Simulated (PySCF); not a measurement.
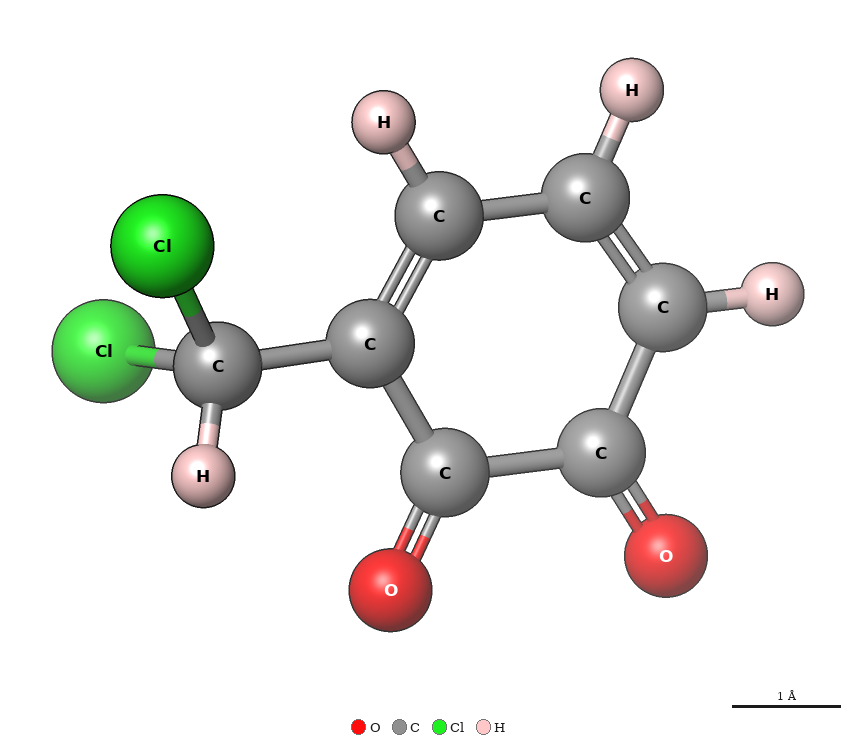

Distant atoms are faded towards the background colour. Computed geometry: PBE0-D3(BJ)/def2-SVP optimisation. No frequency run is at hand to confirm it as a minimum. Masses are those of the most abundant isotopes; constants are for the rigid equilibrium geometry.

### Classify the rotor and give the rotational constants (MHz).

An asymmetric top (C1): A = 1434, B = 555, C = 469 MHz. Ray's parameter κ is −0.82, nearer the prolate limit.

The PBE0-D3(BJ)/def2-SVP geometry optimisation behind this (15 atoms in its input) took 5.7 min (wall time) on one thread of Arm Neoverse V1, with a peak memory of 0.81 GiB. The host was shared with other jobs.
